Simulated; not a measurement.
## Geometry relaxation, with input and output: Eu (part 1 of 2)

The run: geometry relaxation of Eu (P6₃/mmc, 2 atoms in the cell). Method and program: DFT r2SCAN, scalar-relativistic, plane waves, PAW, spin-polarised.

The structure was built on a prototype by a generator; it need not be a known phase. It belongs to a series of runs on one base structure; here: volume 43.094 Å³/atom. Figures and captions count atoms from 1; the log counts them from 0 in places.

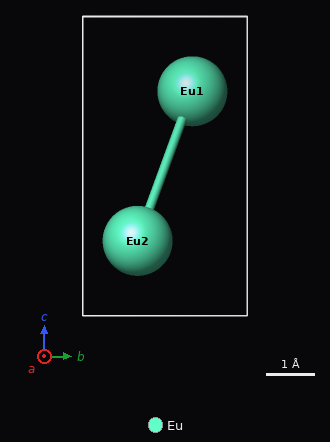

Fig. 1: The structure as given in the input (ball-and-stick view of the cell of the calculation, along the a axis; atoms are numbered from 1 in the order of the input). Near neighbours in the crystal (not all of them lie inside the picture): Eu has 12 Eu at 3.89 to 3.98 Å.

Input file:
```yaml
crystal:
  lattice:
    - [3.9815891438, 0.0, 0.0]
    - [-1.9907945719, 3.4481573459, 0.0]
    - [0.0, 0.0, 6.2778108679]
  atoms:
    - { symbol: Eu, position: [0.3333333333, 0.6666666667, 0.75], spin: 8.3 }
    - { symbol: Eu, position: [0.6666666667, 0.3333333333, 0.25], spin: 8.3 }
basis:
  ecutwfc: 600
  ecutrho_ratio: 5
kpoints:
  mp_grid: { grid: [12, 12, 8] }
hamiltonian:
  xc: r2scan
scf:
  occupations: { method: gaussian, width: 0.05 }
output:
  forces: true
  stress: true
  eigenvalues: true
  populations: true
magnetization:
  spin_polarized: true
relax:
  f_tol: 0.01
  max_steps: 40
  cell: { stress_tol: 0.1, fix: [volume] }
```

Run on 2 threads of an Arm (aarch64) CPU, shared host.

What the program printed:
```
Warning: where an SCF of this run starts from atoms to list the orders of its open shells, Eu (sites 0, 1, from 0) starts with 6.32 μB on its 4f shell and 0.68 μB on its 5d shell, in the place of the 8.30 μB that the deck gives it: its open shells can hold no more by Hund's first rule. To start from spheres of the given moment, type scf.initial_density.shell_occupations: []
Eu: projections on atomic orbitals take those of the free atom [Kr 4d10] 4f7 5s2 5p6 5d0 6s2, of charge +0.00 (hamiltonian.pseudopotentials.projection_atoms); the dataset's partial waves leave at most 1.0e-3 of an orbital's norm unspanned inside its sphere
Engine: dft, aarch64-unknown-linux-gnu
Pseudopotentials: kind: paw
Pseudopotential: Eu, paw, valence charge 17, recommended cutoff 500 eV (meta_gga), Eu.paw
Functional definition: r2SCAN
  parameter k0 = 0.174
  parameter k1 = 0.065
  parameter a1 = 4.9479
  exchange = r2scan_x(k0 = k0, k1 = k1, a1 = a1)
  correlation = r2scan_c
Crystal: 2 atoms, lattice volume = 86.189 Å³
Basis set: ecut = 600 eV, 2851 PW (Γ), exchange–correlation on 144×144×240 points (64 copies of the dense FFT grid, shifted against one another)
Bands: 31, of which v1, the nominal top of the filled ones, is band 17 counted from 1 (16 counted from 0)
Symmetry: 24 space group operations
Space group: P63/mmc (ITA 194), of the structure as read, at distance tolerance 4.4e-5 Å
Magnetic group: BNS 194.263 (UNI 1493), of the structure as read, at distance tolerance 4.4e-5 Å
k-points: 95 of 1152
Non-local potential: Eu, projectors of the file, l = 0: 3, l = 1: 2, l = 2: 2, l = 3: 3
PAW form: soft (Blöchl's): semilocal exchange-correlation on the pseudo side does not see the compensation charge
PAW frozen core: Eu, regenerated for the run's functional (the file was generated under x = pbe(κ = 0.804, μ = 0.2195149727645171), c = pbe(β = 0.06672455060314922))
PAW one-centre angular grid: Eu, 2702 points (default); XC on 160 Gauss nodes
Initial density: superposition of atomic densities (chi_scale 0.1, normalization cell)
Starting moments: Σ|m| = 16.6 μB on 2 of 2 sites
Initial wavefunctions: pseudopotential atomic-orbital guess
Functional: x = r2scan, c = r2scan; τ floored in thin density (d = 2e-4 eV/Å³)
iter 1 solved again at ethr=2.33e-3 eV; its pass at ethr=3.10e-3 eV (dr2=7.93e-1 eV) is discarded
SCF iter   1: F=—  HF=-17558.283728 eV  |F-HF|=—  |Δ(HF+E_count)|=         —  Δρ=5.18e-2 (↑5.18e-2 ↓2.12e-2)  dr2=7.96e-1  dr2_τ=5.58e-3  dr2_m=1.01e0  M=14.776 μB ∫|m|=14.776 μB  β_m=1.00  ethr=2.33e-3  ⟨swp⟩=2.4  Hψ=31578  notcnv=0
Mixer restart at iter 1: flushing history
preconditioner: auto → Kerker (q_TF=auto, 2.336 Å⁻¹)  [metal: Δε(μ)=0.000 eV  Ē_g=4.608 eV  σ=0.050 eV  W_gap=0.00  n_scr=22 (ndim 8)  ℏωp=17.0 eV  f_vac=0.000  D(μ)=6.52/eV (n_scr^D=72)]
spin=Collinear: Kerker preconditioning applied to the charge; magnetization (m = ρ↑ − ρ↓) channel mixes plain (no charge-response kernel on spin).
SCF iter   2: F=—  HF=-17558.951758 eV  |F-HF|=—  |Δ(HF+E_count)|=   6.68e-1  Δρ=9.66e-3 (↑9.66e-3 ↓9.35e-3)  dr2=2.28e-1  dr2_τ=1.58e-2  dr2_m=7.92e-3  M=15.107 μB ∫|m|=15.107 μB  β_m=1.00  ethr=2.33e-3  ⟨swp⟩=3.5  Hψ=14906  notcnv=0  defer=276  κ⁻¹=1.0e0(r=1)
SCF iter   3: F=—  HF=-17559.451083 eV  |F-HF|=—  |Δ(HF+E_count)|=   4.99e-1  Δρ=6.90e-3 (↑6.90e-3 ↓6.41e-3)  dr2=1.25e-1  dr2_τ=1.76e-3  dr2_m=1.66e-3  M=15.373 μB ∫|m|=15.373 μB  β_m=1.00  ethr=6.71e-4  ⟨swp⟩=3.5  Hψ=13787  notcnv=0  defer=255  κ⁻¹=2.5e-2(r=2)
SCF iter   4: F=—  HF=-17560.022893 eV  |F-HF|=—  |Δ(HF+E_count)|=   5.72e-1  Δρ=6.61e-3 (↑6.61e-3 ↓3.01e-3)  dr2=7.82e-2  dr2_τ=3.96e-4  dr2_m=4.01e-3  M=15.792 μB ∫|m|=15.792 μB  β_m=1.00  ethr=3.67e-4  ⟨swp⟩=4.2  Hψ=14711  notcnv=0  defer=262  κ⁻¹=4.1e-3(r=3)
SCF iter   5: F=—  HF=-17560.284202 eV  |F-HF|=—  |Δ(HF+E_count)|=   2.61e-1  Δρ=5.76e-3 (↑5.76e-3 ↓2.51e-3)  dr2=6.67e-2  dr2_τ=2.13e-4  dr2_m=3.86e-3  M=16.083 μB ∫|m|=16.083 μB  β_m=1.00  ethr=2.30e-4  ⟨swp⟩=3.6  Hψ=14272  notcnv=0  defer=273  κ⁻¹=5.0e-4(r=4)
SCF iter   6: F=—  HF=-17560.268856 eV  |F-HF|=—  |Δ(HF+E_count)|=   1.53e-2  Δρ=5.94e-3 (↑5.94e-3 ↓2.55e-3)  dr2=6.87e-2  dr2_τ=2.25e-4  dr2_m=4.32e-3  M=16.065 μB ∫|m|=16.065 μB  β_m=1.00  ethr=1.96e-4  ⟨swp⟩=1.5  Hψ=7241  notcnv=0  defer=272  κ⁻¹=1.1e-5(r=5)
SCF iter   7: F=—  HF=-17560.411474 eV  |F-HF|=—  |Δ(HF+E_count)|=   1.43e-1  Δρ=1.45e-3 (↑1.45e-3 ↓1.38e-3)  dr2=7.53e-3  dr2_τ=2.25e-4  dr2_m=6.29e-4  M=16.314 μB ∫|m|=16.314 μB  β_m=1.00  ethr=1.96e-4  ⟨swp⟩=4.0  Hψ=15009  notcnv=0  defer=272  κ⁻¹=5.1e-6(r=6)
SCF iter   8: F=—  HF=-17560.417409 eV  |F-HF|=—  |Δ(HF+E_count)|=   5.94e-3  Δρ=1.26e-3 (↑1.26e-3 ↓8.46e-4)  dr2=1.66e-3  dr2_τ=2.68e-5  dr2_m=2.01e-4  M=16.364 μB ∫|m|=16.364 μB  β_m=1.00  ethr=2.21e-5  ⟨swp⟩=2.7  Hψ=13409  notcnv=0  defer=270  κ⁻¹=4.1e-6(r=7)
SCF iter   9: F=—  HF=-17560.419834 eV  |F-HF|=—  |Δ(HF+E_count)|=   2.43e-3  Δρ=6.44e-4 (↑6.44e-4 ↓6.11e-4)  dr2=8.30e-4  dr2_τ=1.06e-5  dr2_m=4.61e-5  M=16.366 μB ∫|m|=16.366 μB  β_m=1.00  ethr=4.89e-6  ⟨swp⟩=2.0  Hψ=10990  notcnv=0  defer=271  κ⁻¹=4.1e-6(r=8)
SCF iter  10: F=—  HF=-17560.424065 eV  |F-HF|=—  |Δ(HF+E_count)|=   4.23e-3  Δρ=8.29e-4 (↑8.29e-4 ↓2.78e-4)  dr2=8.98e-4  dr2_τ=1.76e-6  dr2_m=9.77e-5  M=16.457 μB ∫|m|=16.457 μB  β_m=1.00  ethr=2.44e-6  ⟨swp⟩=2.7  Hψ=11736  notcnv=0  defer=271  κ⁻¹=7.7e-5(r=8)
SCF iter  11: F=—  HF=-17560.424268 eV  |F-HF|=—  |Δ(HF+E_count)|=   2.03e-4  Δρ=2.30e-4 (↑2.22e-4 ↓2.30e-4)  dr2=2.11e-4  dr2_τ=2.04e-6  dr2_m=1.06e-5  M=16.484 μB ∫|m|=16.484 μB  β_m=1.00  ethr=2.44e-6  ⟨swp⟩=2.0  Hψ=11179  notcnv=0  defer=270  κ⁻¹=1.3e-4(r=8)
SCF iter  12: F=—  HF=-17560.424442 eV  |F-HF|=—  |Δ(HF+E_count)|=   1.74e-4  Δρ=1.49e-4 (↑1.49e-4 ↓1.48e-4)  dr2=9.96e-5  dr2_τ=3.39e-7  dr2_m=1.79e-6  M=16.491 μB ∫|m|=16.491 μB  β_m=1.00  ethr=6.22e-7  ⟨swp⟩=2.1  Hψ=10579  notcnv=0  defer=269  κ⁻¹=7.6e-5(r=8)
SCF iter  13: F=—  HF=-17560.424762 eV  |F-HF|=—  |Δ(HF+E_count)|=   3.19e-4  Δρ=9.47e-5 (↑9.47e-5 ↓8.84e-5)  dr2=1.48e-5  dr2_τ=2.14e-7  dr2_m=1.69e-6  M=16.486 μB ∫|m|=16.486 μB  β_m=1.00  ethr=2.93e-7  ⟨swp⟩=2.3  Hψ=10455  notcnv=0  defer=268  κ⁻¹=3.7e-5(r=8)
SCF iter  14: F=—  HF=-17560.424863 eV  |F-HF|=—  |Δ(HF+E_count)|=   1.01e-4  Δρ=1.25e-4 (↑1.25e-4 ↓2.07e-5)  dr2=1.33e-5  dr2_τ=3.54e-8  dr2_m=2.74e-6  M=16.487 μB ∫|m|=16.487 μB  β_m=1.00  ethr=4.37e-8  ⟨swp⟩=2.3  Hψ=9422  notcnv=0  defer=266  κ⁻¹=1.2e-5(r=8)
SCF iter  15: F=—  HF=-17560.424863 eV  |F-HF|=—  |Δ(HF+E_count)|=   6.62e-8  Δρ=4.01e-5 (↑4.01e-5 ↓1.46e-5)  dr2=1.70e-6  dr2_τ=1.03e-8  dr2_m=3.03e-7  M=16.489 μB ∫|m|=16.489 μB  β_m=1.00  ethr=3.91e-8  ⟨swp⟩=2.2  Hψ=8454  notcnv=0  defer=266  κ⁻¹=1.3e-5(r=8)
SCF iter  16: F=—  HF=-17560.424863 eV  |F-HF|=—  |Δ(HF+E_count)|=   4.78e-7  Δρ=1.25e-5 (↑1.08e-5 ↓1.25e-5)  dr2=3.61e-7  dr2_τ=4.33e-9  dr2_m=1.41e-8  M=16.489 μB ∫|m|=16.489 μB  β_m=1.00  ethr=5.00e-9  ⟨swp⟩=2.0  Hψ=8549  notcnv=0  defer=266  κ⁻¹=1.6e-5(r=8)
SCF iter  17: F=—  HF=-17560.424864 eV  |F-HF|=—  |Δ(HF+E_count)|=   8.84e-7  Δρ=1.07e-5 (↑1.07e-5 ↓5.67e-6)  dr2=1.15e-7  dr2_τ=8.59e-10  dr2_m=2.07e-8  M=16.487 μB ∫|m|=16.487 μB  β_m=1.00  ethr=1.06e-9  ⟨swp⟩=2.0  Hψ=9156  notcnv=0  defer=266  κ⁻¹=7.9e-6(r=8)
SCF iter  18: F=—  HF=-17560.424864 eV  |F-HF|=—  |Δ(HF+E_count)|=   1.28e-7  Δρ=3.75e-6 (↑3.41e-6 ↓3.75e-6)  dr2=1.77e-8  dr2_τ=5.05e-10  dr2_m=1.19e-9  M=16.487 μB ∫|m|=16.487 μB  β_m=1.00  ethr=3.40e-10  ⟨swp⟩=2.3  Hψ=9224  notcnv=0  defer=266  κ⁻¹=4.1e-6(r=8)
SCF iter  19: F=—  HF=-17560.424864 eV  |F-HF|=—  |Δ(HF+E_count)|=   3.27e-8  Δρ=3.09e-6 (↑3.09e-6 ↓1.62e-6)  dr2=7.42e-9  dr2_τ=1.34e-10  dr2_m=2.18e-9  M=16.488 μB ∫|m|=16.488 μB  β_m=1.00  ethr=5.22e-11  ⟨swp⟩=2.1  Hψ=9148  notcnv=0  defer=266  κ⁻¹=7.4e-6(r=8)
SCF iter  20: F=—  HF=-17560.424864 eV  |F-HF|=—  |Δ(HF+E_count)|=   4.29e-8  Δρ=1.52e-6 (↑1.52e-6 ↓1.02e-6)  dr2=2.45e-9  dr2_τ=3.44e-11  dr2_m=4.48e-10  M=16.488 μB ∫|m|=16.488 μB  β_m=1.00  ethr=2.18e-11  ⟨swp⟩=2.0  Hψ=9156  notcnv=0  defer=266  κ⁻¹=5.1e-6(r=8)
SCF iter  21: F=-17560.424864 eV  HF=-17560.424864 eV  |F-HF|=2.19e-8  |Δ(HF+E_count)|=   6.25e-8  Δρ=6.25e-6 (↑6.25e-6 ↓6.56e-7)  dr2=2.99e-8  dr2_τ=1.27e-11  dr2_m=7.34e-9  M=16.488 μB ∫|m|=16.488 μB  ethr=7.20e-12  ⟨swp⟩=9.2  Hψ=25461  notcnv=0
SCF 1 converged in 21 iterations: F = -17560.424864 eV  dr2 = 2.99e-8
  greatest PAW one-centre occupation: 0.998 electrons in one spin orbital (limit 2), on the Eu atom at site 1 (counted from 0), in its partial waves of l = 0
relax step   1: F+E_penalty+E_count = -17560.42486440 eV  Δ(F+E_penalty+E_count) = +0.000e0 eV  max|allowed force component| = 3.701e-17 eV/Å  Δτ_max = 0.0000 Å  P = -0.001 GPa  Ω = 86.189 Å³  fix = [volume]  reactions: volume -0.001 GPa  (21 SCF iters, dr2 threshold 1.00e-7 eV, accepted)
Initial density: handed on by an earlier stage of this run
Starting moments: Σ|m| = 16.6 μB on 2 of 2 sites; this step starts from the density that it was given
Initial wavefunctions: pseudopotential atomic-orbital guess (no wavefunctions were taken with the density)
iter 1 solved again at ethr=5.29e-8 eV; its pass at ethr=3.10e-3 eV (dr2=1.80e-5 eV) is discarded
```

Timing: the r2SCAN fixed-volume relaxation behind this (2 atoms in its input) took 2.4 min on 2 threads (processor not recorded). The program was a development build.
